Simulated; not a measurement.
# Nb(100) with 4 layers of random Nb-W, 2x2: scattering by chemical disorder

Aim: the residual resistivity of a random alloy, from Nb(100) with 4 layers of random Nb-W, 2x2 and longer regions.

Method: plane-wave DFT, PBE, PAW files; ballistic transport by layer matching (Landauer), zero bias; PAW set soft_1.

### 1. Starting point

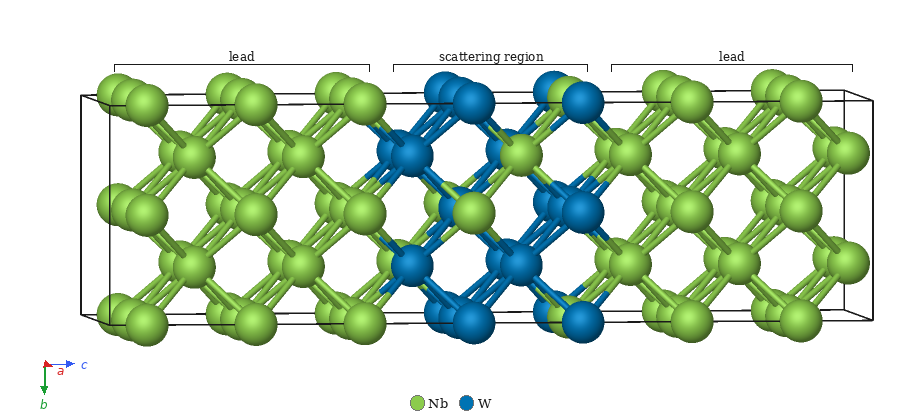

The cell as given, from the side, with the c axis across the page (niobium green, tungsten blue). Some periodic images of atoms are drawn too.

The cell holds 56 atoms: 44 Nb and 12 W. Cell: a = 6.613 Å, b = 6.613 Å, c = 23.144 Å, α = 90.0°, β = 90.0°, γ = 90.0°. It derives from Nb. Regions: lead, 40 atoms (40 Nb); scattering region, 16 atoms (12 W and 4 Nb). The structure is stacked along c, and the current runs across the ab planes.

### 2. With 4 alloy layers

In 4 layers a share of 0.75 of the sites is given to W at random. The layers about the cell's end stay perfect and serve as the lead. Energies from -0.05 to 0.05 eV in steps of 0.05 eV are too few for the program's thermal sum, so it prints no conductance; for a metal the transmission near the Fermi level serves, at a fraction of the cost.

Contents of input.yaml:

```yaml
crystal:
  lattice:
    - [6.6126, 0.0, 0.0]
    - [0.0, 6.6126, 0.0]
    - [0.0, 0.0, 23.1441]
  atoms:
    - { symbol: Nb, position: [0.0, 0.0, 0.0357142857] }
    - { symbol: Nb, position: [0.0, 0.5, 0.0357142857] }
    - { symbol: Nb, position: [0.5, 0.0, 0.0357142857] }
    - { symbol: Nb, position: [0.5, 0.5, 0.0357142857] }
    - { symbol: Nb, position: [0.25, 0.25, 0.1071428571] }
    - { symbol: Nb, position: [0.25, 0.75, 0.1071428571] }
    - { symbol: Nb, position: [0.75, 0.25, 0.1071428571] }
    - { symbol: Nb, position: [0.75, 0.75, 0.1071428571] }
    - { symbol: Nb, position: [0.0, 0.0, 0.1785714286] }
    - { symbol: Nb, position: [0.0, 0.5, 0.1785714286] }
    - { symbol: Nb, position: [0.5, 0.0, 0.1785714286] }
    - { symbol: Nb, position: [0.5, 0.5, 0.1785714286] }
    - { symbol: Nb, position: [0.25, 0.25, 0.25] }
    - { symbol: Nb, position: [0.25, 0.75, 0.25] }
    - { symbol: Nb, position: [0.75, 0.25, 0.25] }
    - { symbol: Nb, position: [0.75, 0.75, 0.25] }
    - { symbol: Nb, position: [0.0, 0.0, 0.3214285714] }
    - { symbol: Nb, position: [0.0, 0.5, 0.3214285714] }
    - { symbol: Nb, position: [0.5, 0.0, 0.3214285714] }
    - { symbol: Nb, position: [0.5, 0.5, 0.3214285714] }
    - { symbol: W, position: [0.25, 0.25, 0.3928571429] }
    - { symbol: Nb, position: [0.25, 0.75, 0.3928571429] }
    - { symbol: W, position: [0.75, 0.25, 0.3928571429] }
    - { symbol: W, position: [0.75, 0.75, 0.3928571429] }
    - { symbol: W, position: [0.0, 0.0, 0.4642857143] }
    - { symbol: Nb, position: [0.0, 0.5, 0.4642857143] }
    - { symbol: W, position: [0.5, 0.0, 0.4642857143] }
    - { symbol: W, position: [0.5, 0.5, 0.4642857143] }
    - { symbol: W, position: [0.25, 0.25, 0.5357142857] }
    - { symbol: W, position: [0.25, 0.75, 0.5357142857] }
    - { symbol: Nb, position: [0.75, 0.25, 0.5357142857] }
    - { symbol: W, position: [0.75, 0.75, 0.5357142857] }
    - { symbol: W, position: [0.0, 0.0, 0.6071428571] }
    - { symbol: W, position: [0.0, 0.5, 0.6071428571] }
    - { symbol: Nb, position: [0.5, 0.0, 0.6071428571] }
    - { symbol: W, position: [0.5, 0.5, 0.6071428571] }
    - { symbol: Nb, position: [0.25, 0.25, 0.6785714286] }
    - { symbol: Nb, position: [0.25, 0.75, 0.6785714286] }
    - { symbol: Nb, position: [0.75, 0.25, 0.6785714286] }
    - { symbol: Nb, position: [0.75, 0.75, 0.6785714286] }
    - { symbol: Nb, position: [0.0, 0.0, 0.75] }
    - { symbol: Nb, position: [0.0, 0.5, 0.75] }
    - { symbol: Nb, position: [0.5, 0.0, 0.75] }
    - { symbol: Nb, position: [0.5, 0.5, 0.75] }
    - { symbol: Nb, position: [0.25, 0.25, 0.8214285714] }
    - { symbol: Nb, position: [0.25, 0.75, 0.8214285714] }
    - { symbol: Nb, position: [0.75, 0.25, 0.8214285714] }
    - { symbol: Nb, position: [0.75, 0.75, 0.8214285714] }
    - { symbol: Nb, position: [0.0, 0.0, 0.8928571429] }
    - { symbol: Nb, position: [0.0, 0.5, 0.8928571429] }
    - { symbol: Nb, position: [0.5, 0.0, 0.8928571429] }
    - { symbol: Nb, position: [0.5, 0.5, 0.8928571429] }
    - { symbol: Nb, position: [0.25, 0.25, 0.9642857143] }
    - { symbol: Nb, position: [0.25, 0.75, 0.9642857143] }
    - { symbol: Nb, position: [0.75, 0.25, 0.9642857143] }
    - { symbol: Nb, position: [0.75, 0.75, 0.9642857143] }
kpoints:
  mp_grid: { grid: [4, 4, 1] }
hamiltonian:
  xc: pbe
  pseudopotentials: { kind: paw, paw: { folder: soft_1 } }
scf:
  occupations: { method: fermi_dirac, width: 0.1 }
output:
  transmission: { leads: [[0, 4]], kmesh: [8, 8], e_range: [-0.05, 0.05], de: 0.05 }
  write_potential: true
  write_density: true
  volumetric_format: npy
```

Started as:

```
dft run input.yaml --threads 4 --pin off --max-ram 15360MiB --backend cpu --events-out ev --progress --plain --runs-dir out
```

Numbers of over 12 decimals in the logs are rounded to 6 here.

The log of the run:

```text
Engine: dft, aarch64-unknown-linux-gnu
Pseudopotentials: kind: paw
Pseudopotential: Nb, paw, valence charge 13, recommended cutoff 420 eV (normal), soft_1/Nb.paw
Pseudopotential: W, paw, valence charge 14, recommended cutoff 420 eV (normal), soft_1/W.paw
Functional definition: PBE
  parameter kappa = 0.804
  parameter beta = 0.066725
  exchange = pbe_x(kappa = kappa, mu = beta*pi^2/3)
  correlation = pbe_c(beta = beta)
Crystal: 56 atoms, lattice volume = 1012.010 Å³
Basis set: ecut = 420 eV, 19757 PW (Γ)
Bands: 444, of which v1, the nominal top of the filled ones, is band 370 counted from 1 (369 counted from 0)
Symmetry: 4 space group operations
Space group: C2/m (ITA 12), of the structure as read, at distance tolerance 1.0e-4 Å
k-points: 7 of 16
Non-local potential: Nb, projectors of the file, l = 0: 3, l = 1: 2, l = 2: 2, l = 3: 1
Non-local potential: W, projectors of the file, l = 0: 3, l = 1: 2, l = 2: 2, l = 3: 1
PAW form: soft (Blöchl's): semilocal exchange-correlation on the pseudo side does not see the compensation charge
PAW one-centre angular grid: Nb, 590 points (default); XC on 64 Gauss nodes
PAW one-centre angular grid: W, 590 points (default); XC on 64 Gauss nodes
Initial density: superposition of atomic densities (chi_scale 0.1, normalization cell, long waves of neutral atoms (reshape's long-wave potential 16.48 eV rms, cloud 3.26 Å wide))
Initial wavefunctions: pseudopotential atomic-orbital guess
Functional: x = pbe(κ = 0.804, μ = 0.219515), c = pbe(β = 0.066725)
SCF iter   1: F=—  HF=-325049.006712 eV  |F-HF|=—  |Δ(HF+E_count)|=         —  Δρ=1.36e-1  dr2=6.99e3  ethr=3.10e-3  ⟨swp⟩=6.6  Hψ=13118  notcnv=0
preconditioner: auto → Kerker (q_TF=auto, 2.590 Å⁻¹)  [metal: Δε(μ)=0.005 eV  Ē_g=4.147 eV  σ=0.100 eV  W_gap=0.01  n_scr=294 (ndim 8)  ℏωp=19.9 eV  f_vac=0.000  D(μ)=43.97/eV (n_scr^D=356)]
SCF iter   2: F=—  HF=-324958.622099 eV  |F-HF|=—  |Δ(HF+E_count)|=    9.04e1  Δρ=6.75e-2  dr2=1.40e3  ethr=3.10e-3  ⟨swp⟩=4.1  Hψ=6842  notcnv=0
SCF iter   3: F=—  HF=-324934.348021 eV  |F-HF|=—  |Δ(HF+E_count)|=    2.43e1  Δρ=1.72e-2  dr2=5.57e0  ethr=3.10e-3  ⟨swp⟩=13.0  Hψ=17357  notcnv=0  defer=28
SCF iter   4: F=—  HF=-324933.809184 eV  |F-HF|=—  |Δ(HF+E_count)|=   5.39e-1  Δρ=4.00e-3  dr2=6.44e-1  ethr=7.52e-4  ⟨swp⟩=9.4  Hψ=8147  notcnv=0  defer=23
SCF iter   5: F=—  HF=-324933.779318 eV  |F-HF|=—  |Δ(HF+E_count)|=   2.99e-2  Δρ=9.45e-4  dr2=7.96e-2  ethr=8.70e-5  ⟨swp⟩=2.7  Hψ=3897  notcnv=0  defer=19
SCF iter   6: F=—  HF=-324933.778542 eV  |F-HF|=—  |Δ(HF+E_count)|=   7.76e-4  Δρ=1.88e-4  dr2=2.35e-3  ethr=1.08e-5  ⟨swp⟩=3.3  Hψ=4758  notcnv=0  defer=17
SCF iter   7: F=—  HF=-324933.778605 eV  |F-HF|=—  |Δ(HF+E_count)|=   6.30e-5  Δρ=5.58e-5  dr2=7.13e-5  ethr=3.18e-7  ⟨swp⟩=1.7  Hψ=3130  notcnv=0  defer=15
SCF iter   8: F=—  HF=-324933.778025 eV  |F-HF|=—  |Δ(HF+E_count)|=   5.80e-4  Δρ=1.07e-5  dr2=2.67e-6  ethr=9.64e-9  ⟨swp⟩=2.0  Hψ=4243  notcnv=0  defer=15
SCF iter   9: F=—  HF=-324933.778024 eV  |F-HF|=—  |Δ(HF+E_count)|=   3.58e-7  Δρ=2.48e-6  dr2=1.71e-7  ethr=3.60e-10  ⟨swp⟩=2.0  Hψ=4155  notcnv=0  defer=15
SCF iter  10: F=-324933.778024 eV  HF=-324933.778024 eV  |F-HF|=2.95e-8  |Δ(HF+E_count)|=   2.52e-8  Δρ=4.29e-7  dr2=3.06e-8  ethr=1.35e-11  ⟨swp⟩=16.9  Hψ=12739  notcnv=0
SCF 1 converged in 10 iterations: F = -324933.778024 eV  dr2 = 3.06e-8
  greatest PAW one-centre occupation: 0.999 electrons in one spin orbital (limit 2), on the W atom at site 31 (counted from 0), in its partial waves of l = 0
transmission: 90 of 882 steps passed
transmission: 180 of 882 steps passed
[...]
transmission: 882 of 882 steps passed
SCF converged after 10 iterations
Free energy (F): -324933.778024 eV
Harris-Foulkes:  -324933.778024 eV  (|F-HF|=2.95e-8)
Internal energy: -324931.728615 eV  (E = F + TS)
E sigma→0 (E₀):  -324932.753320 eV
Entropy (-TS):   -2.049409 eV (-36.597 meV/atom)
Fermi energy:    17.955631 eV
--- Per-component energies (eV) ---
  E_band       = -4528.201011
  E_kinetic    = 21419.747279
  E_local      = -36761.279713  (includes V_loc(G=0)·N_el)
  E_nonlocal   = 3864.832537
  E_hartree    = 12824.856042
  E_xc         = -10484.482998
  E_vxc        = -11578.650852  (∫ρ·V_xc dr)
  E_paw        = -238543.653818  (= ΣΔE_a)
  E_vpaw       = -7122.572368  (= ΣTr[D̂ρ^β])
  E_aug_tail   = 0.003506  (compensation charges beyond the density's cutoff)
  E_ewald      = -77251.751450
  E_smearing   = -2.049409  (= −TS)
  E_closure    = -0.000000  (closes the sum)
  Σ components = -324933.778024   (vs F -324933.778024, Δ=0.00e0)
--- Band table (eV; the first three rows and the last of 7) ---
  k-point 0: bands = [... 366 lower, 18.3575, 18.4007, 18.4332, 18.4363, 18.4660, 18.4691, 18.6365, 18.6416, ... 70 higher]
  k-point 1: bands = [... 366 lower, 18.2396, 18.2463, 18.2593, 18.2843, 18.3070, 18.3203, 18.3735, 18.3764, ... 70 higher]
  k-point 2: bands = [... 366 lower, 17.8959, 17.8964, 17.9263, 17.9266, 18.0350, 18.0416, 18.0459, 18.0492, ... 70 higher]
  k-point 6: bands = [... 366 lower, 17.2177, 17.2200, 17.3340, 17.3653, 17.3807, 17.3854, 17.4154, 17.4270, ... 70 higher]
--- Transmission ---
  basis      : 385 plane waves across, 42 finite elements along
  points     : 21, standing for a mesh of 8 x 8
  energies   : 3 from -0.050000 to 0.050000 eV about the Fermi level, 0.050000 eV apart; the leads are filled to 0.000000 eV, and channels, transmission and decay are at 0.000000 eV
  crystal 0  : Nb4, at the sites [0, 4], period 1.6531 Å, over 16.53 Å; its Hamiltonian steps by up to 4.0 meV
    offset         : up to 0.0000 Å between an atom of the period and one for which it stands
    channels       : 1.085938e1 a spin
    conductance    : none, the energies end too early or step too widely for 300 K: set another output.transmission.e_range or a lower de, or, where they end at an eighth of basis.ecutwfc, a higher one
  junction   : crystal 0 to crystal 0, 0.70 to 22.19 Å
    transmission   : 5.561014e0 a spin
    conductance    : none, the energies end too early or step too widely for 300 K: set another output.transmission.e_range or a lower de, or, where they end at an eighth of basis.ecutwfc, a higher one
```

Run time: 9.4 min. Hardware: 4 threads of Arm Neoverse V2, shared host; peak memory 8.5 GiB.

Numbers from this step:

```
free energy                                    : -324933.7780 eV
energy at zero smearing                        : -324932.7533 eV
Fermi energy                                   : 17.96 eV
cell area                                      : 43.73 Å²
transmission per spin nearest the Fermi level  : 5.561
open channels per spin nearest the Fermi level : 10.86
step of the lead's potential                   : 4 meV
```

Per spin. Transmission, zone mean against energy, zero at the Fermi level:

```tsv
energy (eV)	transmission, zone mean
-0.0500	5.75
0.0000	5.56
0.0500	5.40
```

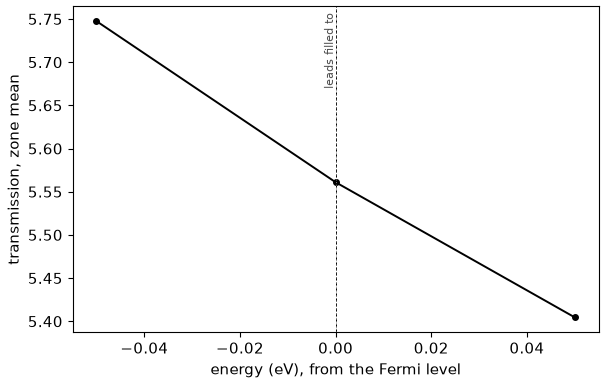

Transmission, zone mean against energy.

Per spin. The open channels, zone mean, lead by energy, zero at the Fermi level:

```tsv
energy (eV)	open channels, zone mean, lead
-0.0500	11.7
0.0000	10.9
0.0500	10.4
```

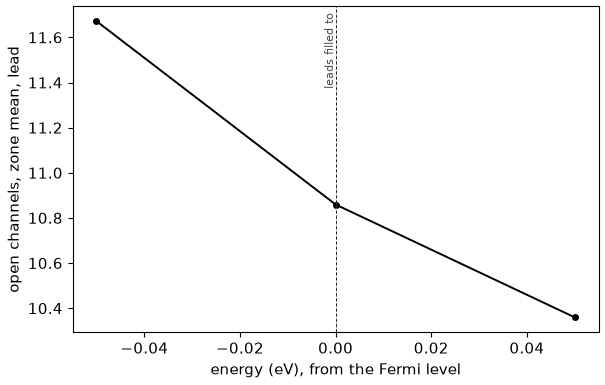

Open channels, zone mean, lead, plotted against energy.

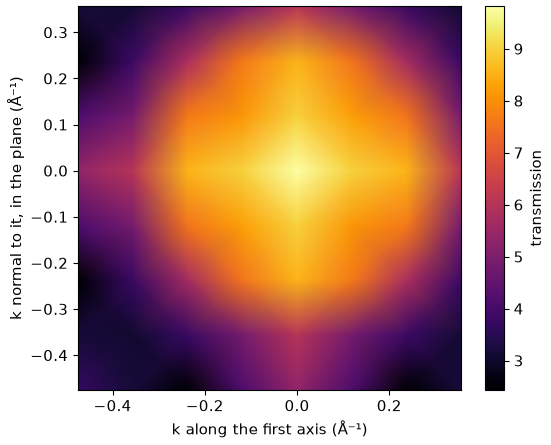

Transmission over k1 and k2. At 0.0000 eV from the Fermi level.

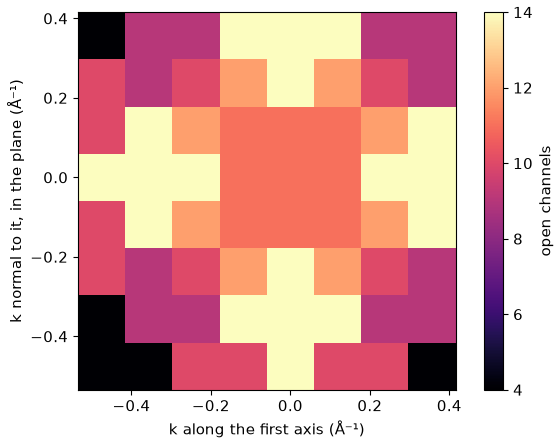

Open channels over k1 and k2. At 0.0000 eV from the Fermi level.

Over the solved energies the transmission per spin lies between 5.40 and 5.75, out of 11.0 channels of the lead on average (up to 11.7).

(Continued in part 2 of 2.)

[Logs are printed without paths, hosts, clocks, repeated set-up lines and the standing remarks that a program may print on its own settings, such as how far it seeks lower states.]

[Hosts, paths, dates, database ids (printed as entryN), source tags and the programs' standing remarks are cut or masked in the printed files.]
